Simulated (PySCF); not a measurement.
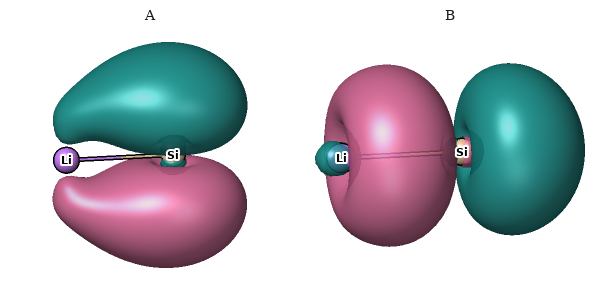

The picture shows: LiSi (quartet). Two frontier α-spin orbitals, each drawn at the value that holds 80 % of its norm (teal and pink are the two phases), in no order; of a degenerate pair one member is drawn.

All numbers below come from PBE0/x2c-SVPall, spin-free X2C-1e, Gaussian nucleus, at a bond length of 2.364 Å (PySCF).

**Label each orbital by symmetry, say whether it is occupied, and order them by energy.**

Orbital B: σ, occupied in this spin, −5.24 eV; mainly on Si (80 %).
Orbital A: π, occupied in this spin, −4.51 eV; mainly on Si (90 %).
